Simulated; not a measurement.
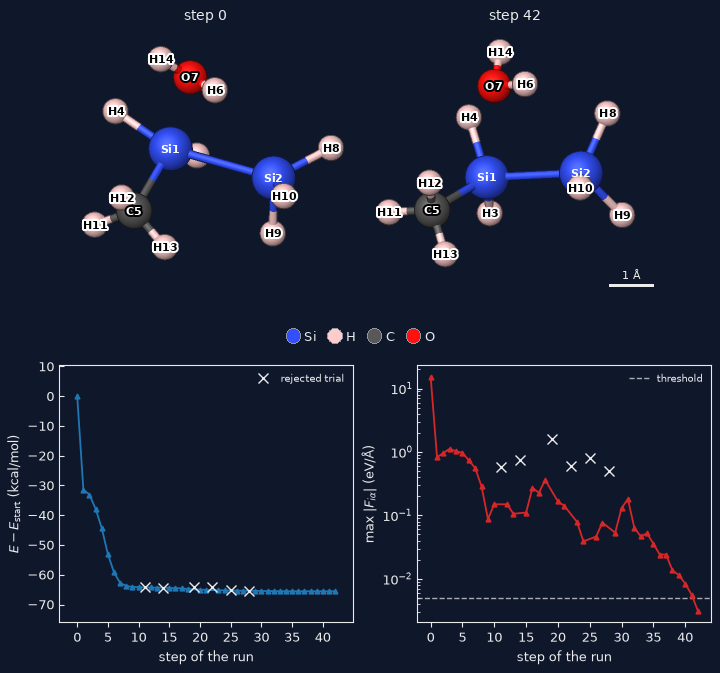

First and last geometry of a relaxation of CH10OSi2 (started from a transition state, displaced along its imaginary mode), with the history of the run. A ball-and-stick model, seen face on.

Level of theory: RKS PBE0-D4/def2-TZVP.

The input:
```yaml
crystal:
  periodic: [false, false, false]
  atoms:
    - {symbol: Si, position_ang: [0.225674, -0.967078, 0.169930]}
    - {symbol: Si, position_ang: [-0.499435, 1.389503, 1.114318]}
    - {symbol: H, position_ang: [-0.245411, -1.544763, 1.457003]}
    - {symbol: H, position_ang: [1.134766, -2.120455, -0.348012]}
    - {symbol: C, position_ang: [-0.900953, -0.778551, -1.305001]}
    - {symbol: H, position_ang: [1.709684, 0.771851, 0.176160]}
    - {symbol: O, position_ang: [1.969309, 0.020788, 0.138929]}
    - {symbol: H, position_ang: [-0.042637, 1.956016, 2.448078]}
    - {symbol: H, position_ang: [-1.879989, 0.885590, 1.342299]}
    - {symbol: H, position_ang: [-0.659727, 2.628277, 0.261581]}
    - {symbol: H, position_ang: [-1.209174, -1.751188, -1.689986]}
    - {symbol: H, position_ang: [-0.383997, -0.250214, -2.108509]}
    - {symbol: H, position_ang: [-1.769277, -0.190351, -1.026391]}
    - {symbol: H, position_ang: [2.551167, -0.049325, -0.630299]}
basis:
  gaussian: {orbitals: def2-TZVP}
hamiltonian: {xc: pbe0, dispersion: d4}
relax: {f_tol: 0.005, max_steps: 200}
```

Launched with:
```bash
dft run in.yaml --threads 8 --pin off --events-out ev --progress --plain --max-ram 19148MiB
```

Q: Did the run converge, and what did it change?

A: It converged. H3 moves most after the best rigid fit: 1.39 Å. By element the largest moves are H 1.39 Å, O 1.07 Å, Si 0.76 Å, C 0.25 Å. Some distances before and after: Si1–O7 2.004 → 3.227 Å, Si1–Si2 2.640 → 2.346 Å, H6–O7 0.796 → 0.960 Å, Si1–H4 1.557 → 1.491 Å. Bond angles that change, for instance: Si2–Si1–H4 160.1° → 108.9°, Si1–Si2–H9 90.4° → 111.9°, Si2–Si1–H3 87.1° → 108.5°. Among other motions, groups turn about Si1–Si2 by about 45°. Over 36 accepted moves (42 points after the start) the energy falls by 65.6 kcal/mol. The largest force component goes from 15 to 0.0031 eV/Å. The line search rejected the trial steps at points 11, 14, 19, 22, 25, 28 of the run, counted from 0. Cost: 61 s on 8 threads of Arm Neoverse V2, on a shared host.
